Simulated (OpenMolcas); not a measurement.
# Si2NH6 (SMILES [SiH2]N[SiH3]), step by step, part 2 of 4

OpenMolcas 26.06. Earlier steps stand in the parts before.

## Step 4: An energy scan at CASPT2(3,3)/ANO-R1 (sfX2C, RICD fitting, ipea shift 0.25 Eh, pt2 variant SS) (run 3)

File step3.input:

```
>>> COPY $CurrDir/step2.RasOrb $Project.RasOrb
>>> ForEach K in (1, 2, 3, 4, 5, 6, 7, 8, 9)

&GATEWAY
 Coord=$CurrDir/point$K.xyz
 Basis=ANO-R1
 Group=NoSym
 RICD

&SEWARD

&RASSCF
 FileOrb=$Project.RasOrb
 Spin=2
 Nactel=3 0 0
 Inactive=19
 Ras2=3
 OrbListing=Nothing

&CASPT2
 Imaginary=0.2
 Frozen=11
>>> EndDo
```

Command:

```bash
$ export MOLCAS_MEM=1860
$ pymolcas step3.input > step3.log
```

The program printed:

```text
--- Start Module: gateway ---

                                              &GATEWAY

                       available to each process: 1.9 GB of memory, 1 thread

++    Symmetry information:
      ---------------------

                    Character Table for C1

                             E
                    a        1  x, y, xy, Rz, z, xz, Ry, yz, Rx, I
--

++    Basis set information:
      ----------------------

      Basis set label: SI.ANO-R...4S3P1D.

      Electronic valence basis set:
      ------------------
      Associated Effective Charge  14.000000 au
      Associated Actual Charge     14.000000 au
      Nuclear Model: Finite nucleus - Gaussian distribution
        Gaussian exponent, Xi/bohr**(-2):  4.34677E+08

      Shell  nPrim  nBasis  Cartesian Spherical Contaminant
         s      16       4        X
         p      11       3        X
         d       7       1                 X

      Basis set label: N.ANO-R...3S2P1D.

      Electronic valence basis set:
      ------------------
      Associated Effective Charge   7.000000 au
      Associated Actual Charge      7.000000 au
      Nuclear Model: Finite nucleus - Gaussian distribution
        Gaussian exponent, Xi/bohr**(-2):  6.28656E+08

      Shell  nPrim  nBasis  Cartesian Spherical Contaminant
         s      13       3        X
         p       8       2        X
         d       4       1                 X

      Basis set label: SI.ANO-R...4S3P1D.

      Electronic valence basis set:
      ------------------
      Associated Effective Charge  14.000000 au
      Associated Actual Charge     14.000000 au
      Nuclear Model: Finite nucleus - Gaussian distribution
        Gaussian exponent, Xi/bohr**(-2):  4.34677E+08

      Shell  nPrim  nBasis  Cartesian Spherical Contaminant
         s      16       4        X
         p      11       3        X
         d       7       1                 X

      Basis set label: H.ANO-R...2S1P.

      Electronic valence basis set:
      ------------------
      Associated Effective Charge   1.000000 au
      Associated Actual Charge      1.000000 au
      Nuclear Model: Finite nucleus - Gaussian distribution
        Gaussian exponent, Xi/bohr**(-2):  2.12482E+09

      Shell  nPrim  nBasis  Cartesian Spherical Contaminant
         s       7       2        X
         p       4       1        X
--

++    Molecular structure info:
      -------------------------

                    ************************************************
                    **** Cartesian Coordinates / bohr, angstrom ****
                    ************************************************

     Center  Label                x              y              z                     x              y              z
        1      SI1             -2.005806       1.692091      -1.608637             -1.061427       0.895416      -0.851254
        2      N2               0.372087       1.182591       0.047621              0.196900       0.625800       0.025200
        3      SI3              1.155945      -1.550520       1.663337              0.611700      -0.820500       0.880200
[... 5 lines of this table left out ...]
        9      H9               1.080167      -1.186181       4.451061              0.571600      -0.627700       2.355400

                    ***************************************
                    *    InterNuclear Distances / bohr    *
                    ***************************************

               1 SI1           2 N2            3 SI3           4 H4            5 H5            6 H6
    1 SI1      0.000000
    2 N2       2.942305        0.000000
    3 SI3      5.587219        3.270301        0.000000
    4 H4       2.817573        4.650467        5.976490        0.000000
[... 4 lines of this table left out ...]
    9 H9       7.384282        5.050024        2.812453        8.190379        9.664905        5.624940

               7 H7            8 H8            9 H9
    7 H7       0.000000
    8 H8       4.593065        0.000000
    9 H9       4.535643        4.586150        0.000000

                    *******************************************
                    *    InterNuclear Distances / angstrom    *
                    *******************************************

               1 SI1           2 N2            3 SI3           4 H4            5 H5            6 H6
    1 SI1      0.000000
    2 N2       1.557001        0.000000
    3 SI3      2.956629        1.730569        0.000000
    4 H4       1.490996        2.460921        3.162622        0.000000
[... 4 lines of this table left out ...]
    9 H9       3.907594        2.672357        1.488286        4.334162        5.114448        2.976590

               7 H7            8 H8            9 H9
    7 H7       0.000000
    8 H8       2.430546        0.000000
    9 H9       2.400159        2.426886        0.000000

                    **************************************
                    *    Valence Bond Angles / degree    *
                    **************************************
                          Atom centers                 Phi
                      2 N2       1 SI1      4 H4       107.66
                      2 N2       1 SI1      5 H5       108.73
                      4 H4       1 SI1      5 H5       110.67
                      1 SI1      2 N2       6 H6       115.07
                      7 H7       3 SI3      8 H8       109.79
                      7 H7       3 SI3      9 H9       107.51
                      8 H8       3 SI3      9 H9       109.51

[... 144 lines left out ...]
      Convergence after 23 iterations
[... 12 lines left out ...]
      conf/sym  111     Coeff  Weight
[... 14 lines left out ...]
      RASSCF energy for state  1                   -637.06994179
[... 42 lines left out ...]
      Dipole Moment (debye):
[... 129 lines left out ...]
      Imaginary shift                            0.20
[... 51 lines left out ...]
      Total energy:            -637.4155171208
[... 287 lines left out ...]
                                         RASSCF iterations: Energy and convergence statistics
[... 21 lines left out ...]
      energy=    -637.093382
[... 11 lines left out ...]
++    Final optimization conditions:
[... 17 lines left out ...]
      Von Neumann Entropy (Root   1) =  0.56556
[... 115 lines left out ...]
 ###    WARNING: User changed nr of frozen orbitals.                         ###
[... 89 lines left out ...]
      Reference energy:        -637.0933820295
[... 223 lines left out ...]
      Nuclear repulsion energy =  142.43715050
[... 88 lines left out ...]
      printout of CI-coefficients larger than  0.05 for root  1
[... 9 lines left out ...]
      *                                                    Final results                                                     *
[... 19 lines left out ...]
::    RASSCF root number  1 Total energy:   -637.08451835
[... 104 lines left out ...]
      Spin density orbitals for root   1 are written to the SPDORB.1 file
[... 99 lines left out ...]
  FINAL CASPT2 RESULT:
[... 26 lines left out ...]
::    CASPT2 Root  1     Total energy:   -637.43077694
[... 285 lines left out ...]
      Note: transformation to natural orbitals
[... 8 lines left out ...]
      Natural orbitals and occupation numbers for root  1
[... 20 lines left out ...]
      Final state energy(ies):
[... 105 lines left out ...]
      Natural orbitals for root   1 are written to the RASORB.1 file
[... 72 lines left out ...]
 Compute H0 matrices for state    1
[... 35 lines left out ...]
      Reference weight:           0.88185
[... 297 lines left out ...]
      Convergence after 20 iterations
[... 12 lines left out ...]
      conf/sym  111     Coeff  Weight
[... 16 lines left out ...]
      RASSCF energy for state  1                   -636.99880653
[... 42 lines left out ...]
      Dipole Moment (debye):
[... 127 lines left out ...]
      Imaginary shift                            0.20
[... 50 lines left out ...]
      Total energy:            -637.3405733519
[... 290 lines left out ...]
                                         RASSCF iterations: Energy and convergence statistics
[... 21 lines left out ...]
      energy=    -636.966588
[... 11 lines left out ...]
++    Final optimization conditions:
[... 17 lines left out ...]
      Von Neumann Entropy (Root   1) =  0.75651
[... 114 lines left out ...]
 ###    WARNING: User changed nr of frozen orbitals.                         ###
[... 88 lines left out ...]
      Reference energy:        -636.9665883673
[... 224 lines left out ...]
      Nuclear repulsion energy =  115.60639589
[... 88 lines left out ...]
      printout of CI-coefficients larger than  0.05 for root  1
[... 9 lines left out ...]
      *                                                    Final results                                                     *
[... 19 lines left out ...]
::    RASSCF root number  1 Total energy:   -636.96934515
[... 103 lines left out ...]
      Spin density orbitals for root   1 are written to the SPDORB.1 file
[... 97 lines left out ...]
  FINAL CASPT2 RESULT:
[... 26 lines left out ...]
::    CASPT2 Root  1     Total energy:   -637.29091710
[... 285 lines left out ...]
      Note: transformation to natural orbitals
[... 8 lines left out ...]
      Natural orbitals and occupation numbers for root  1
[... 20 lines left out ...]
      Final state energy(ies):
[... 105 lines left out ...]
      Natural orbitals for root   1 are written to the RASORB.1 file
[... 72 lines left out ...]
 Compute H0 matrices for state    1
[... 33 lines left out ...]
      Reference weight:           0.88952
[... 296 lines left out ...]
      Convergence after 17 iterations
[... 12 lines left out ...]
      conf/sym  111     Coeff  Weight
[... 14 lines left out ...]
      RASSCF energy for state  1                   -636.97047980
[... 42 lines left out ...]
      Dipole Moment (debye):
[... 54 lines left out ...]
      NBO located      6.437 electrons involved in    4 bonds.
      NBO located      0.981 non-bonded electrons on atom SI1
      NBO located      0.998 non-bonded electrons on atom SI1
      NBO located      1.000 non-bonded electrons on atom SI1
      NBO located      1.000 non-bonded electrons on atom SI1
      NBO located      1.000 non-bonded electrons on atom SI1
      NBO located      0.998 non-bonded electrons on atom N2
      NBO located      0.975 non-bonded electrons on atom SI3
      NBO located      1.000 non-bonded electrons on atom SI3
      NBO located      0.999 non-bonded electrons on atom SI3
      NBO located      0.992 non-bonded electrons on atom SI3
      NBO located      0.993 non-bonded electrons on atom SI3
      The remaining    5.866 electrons are to be considered as diffuse
--

--

      Average orbitals are written to the RASORB file
      Natural orbitals for root   1 are written to the RASORB.1 file
      Spin density orbitals for root   1 are written to the SPDORB.1 file

--- Stop Module: rasscf /rc=_RC_ALL_IS_WELL_ ---
--- Module rasscf spent 3 seconds ---

--- Start Module: caspt2 ---

                                              &CASPT2

                       available to each process: 1.9 GB of memory, 1 thread

 ###############################################################################
 ###    WARNING: User changed nr of frozen orbitals.                         ###
 ###############################################################################

++    Wave function specifications:
      -----------------------------

      Number of closed shell electrons          16
      Number of electrons in active shells       3
      Max number of holes in RAS1 space          0
      Max number of electrons in RAS3 space      0
      Number of inactive orbitals                8
      Number of active orbitals                  3
      Number of secondary orbitals              58
      Spin quantum number                      0.5
      State symmetry                             1
      Number of CSFs                             8
      Number of CASSCF root(s) available         1
      CASPT2 state passed to geometry opt.       1
      A file JOBMIX will be created
      This is a CASSCF or RASSCF reference function
--

++    Orbital specifications:
      -----------------------

      Symmetry species                           1
                                                 a
      Frozen orbitals                           11
      Inactive orbitals                          8
      Active orbitals                            3
      Secondary orbitals                        58
      Deleted orbitals                           0
      Number of basis functions                 80
--

++    CASPT2 specifications:
      ----------------------

      Type of calculation                        SS-CASPT2
      Fock operator                              state-specific
      IPEA shift                                 0.25
      Real shift                                 0.00
      Imaginary shift                            0.20
      The input orbitals will be transformed to quasi-canonical
--

--------------------------------------------------------------------------------
 Estimated memory requirements:
  POLY3 :                   250248
  RHS:                      392236
  SIGMA :                   414256
  PRPCTL:                        0
 Available workspace:    232486298

++ CASPT2 computation for group   1

********************************************************************************
 Multi-State initialization phase begins for group   1
--------------------------------------------------------------------------------
********************************************************************************
 Compute H0 matrices for state    1
--------------------------------------------------------------------------------
--------------------------------------------------------------------------------
 H0 matrices have been computed.

********************************************************************************
  CASPT2 EQUATION SOLUTION
--------------------------------------------------------------------------------

  Total nr of CASPT2 parameters:
   Before reduction:      225411
   After  reduction:      217126

 Variance of |WF0>:       0.9543292596

 The contributions to the second order correlation energy in atomic units.
-----------------------------------------------------------------------------------------------------------------------------
  IT.      VJTU        VJTI        ATVX        AIVX        VJAI        BVAT        BJAT        BJAI        TOTAL       RNORM
-----------------------------------------------------------------------------------------------------------------------------
   1    -0.000001   -0.000094   -0.000003   -0.009871   -0.011572   -0.008249   -0.053458   -0.233403   -0.316652    0.004075
   2    -0.000001   -0.000103   -0.000003   -0.009910   -0.011616   -0.008368   -0.053584   -0.233566   -0.317151    0.000798
   3    -0.000001   -0.000104   -0.000003   -0.009905   -0.011616   -0.008359   -0.053570   -0.233551   -0.317110    0.000153
   4    -0.000001   -0.000104   -0.000003   -0.009905   -0.011616   -0.008357   -0.053567   -0.233547   -0.317100    0.000026
   5    -0.000001   -0.000104   -0.000003   -0.009905   -0.011616   -0.008357   -0.053567   -0.233547   -0.317100    0.000004
-----------------------------------------------------------------------------------------------------------------------------

  FINAL CASPT2 RESULT:

      Reference energy:        -636.9704798019
      E2 (Non-variational):      -0.3171003241
      Shift correction:          -0.0022488545
      E2 (Variational):          -0.3193491786
      Total energy:            -637.2898289805
      Residual norm:              0.0000005910
      Reference weight:           0.88981

      Contributions to the CASPT2 correlation energy
      Active & Virtual Only:         -0.0083600671
      One Inactive Excited:          -0.0634735210
      Two Inactive Excited:          -0.2452667361

++ Denominators, etc.
--------------------------------------------------------------------------------------------------------------
 Report on small energy denominators, large coefficients, and large energy contributions.
CASE  SYMM ACTIVE-MIX  NON-ACTIVE INDICES          DENOMINATOR     RHS VALUE       COEFFICIENT     CONTRIBUTION
BVATP    1  Mu1.0002  Se1.027 Se1.027               1.18554907     -0.04379778      0.03559694     -0.00155907
BVATP    1  Mu1.0002  Se1.038 Se1.038               1.60367076     -0.05055809      0.03210271     -0.00162305
BJAIP    1  Se1.035 In1.014 Se1.036 In1.018         1.92627249      0.04596590     -0.02515619     -0.00115633
BJAIP    1  Se1.033 In1.018 Se1.033 In1.018         1.60006310      0.04284149     -0.02636093     -0.00112934
--

   (Skipping property calculation,
    use PROP keyword to activate)
--

  Total CASPT2 energies:
::    CASPT2 Root  1     Total energy:   -637.28982898

  A NEW JOBIPH FILE NAMED 'JOBMIX' IS PREPARED.
********************************************************************************
--- Stop Module: caspt2 /rc=_RC_ALL_IS_WELL_ ---

>>> END FOREACH

.##################.
.# Happy landing! #.
.##################.

    Timing: Wall=76.57 User=68.30 System=8.13
```

Run time: 77 s. Hardware: 1 thread of Arm Neoverse V1, shared host; peak memory 0.078 GiB.

The scan, from its lowest point:

```tsv
N2–Si1 (Å)	energy (kJ/mol)
1.557	63.6
1.730	0.0
1.903	23.5
2.162	118.9
2.508	260.3
2.940	387.1
3.459	390.7
4.151	391.8
5.189	393.6
```

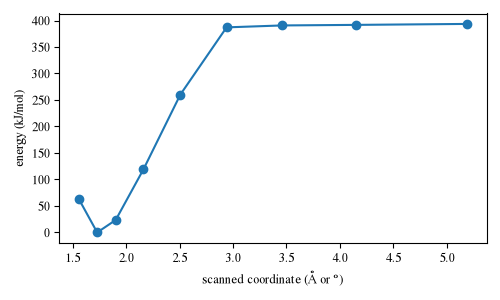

Energy along the scan.

(Part 2 of 4 ends here.)
